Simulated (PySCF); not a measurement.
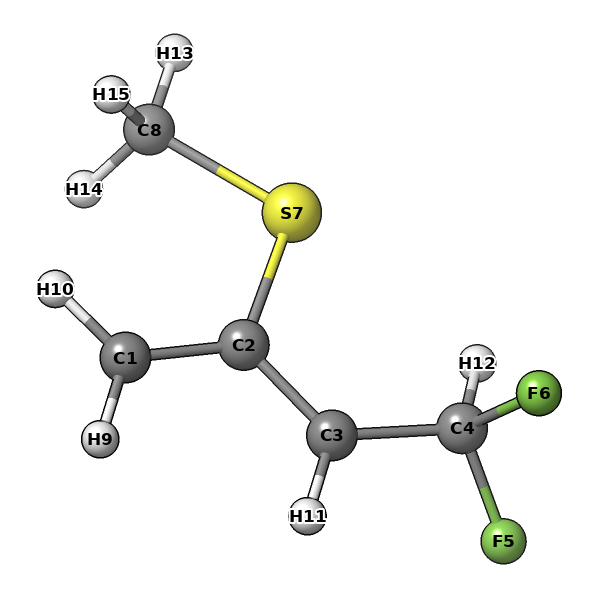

State: neutral, doublet. Computed geometry: GFN2-xTB optimisation. No frequency run is at hand to confirm it as a minimum. Computed with UKS B3LYP, pcH-1 on C F H S, non-relativistic (PySCF 2.14.0). Fermi-contact and spin-dipolar terms alone, no spin-orbit part.

> Which nucleus has the largest dipolar (anisotropic) hyperfine coupling?

19F at F6: principal values −63.9, −60.5, 124.5 MHz.

List the isotropic and dipolar parts for the nuclei with the largest dipolar parts, one of each equivalent set.

| atom | isotope | a_iso (MHz) | dipolar part (MHz) |
| --- | --- | --- | --- |
| F6 | 19F | 148.2 | −63.9, −60.5, 124.5 |
| C3 | 13C | 59.2 | −54.9, −53.4, 108.3 |
| C1 | 13C | 52.3 | −49.9, −48.3, 98.3 |
| F5 | 19F | 42.7 | −35.7, −30.7, 66.4 |
| C2 | 13C | −51.7 | −27.9, 11.4, 16.5 |
| H10 | 1H | −40.7 | −24.5, −0.4, 24.9 |
| H11 | 1H | −41.5 | −22.2, −2.7, 24.9 |
| H9 | 1H | −38.4 | −20.3, −2.1, 22.4 |

Run time: the PySCF run behind this (15 atoms in its input) took 94 s of wall time on one thread of Arm Neoverse V2, with a peak memory of 0.97 GiB. The host was shared with other jobs.
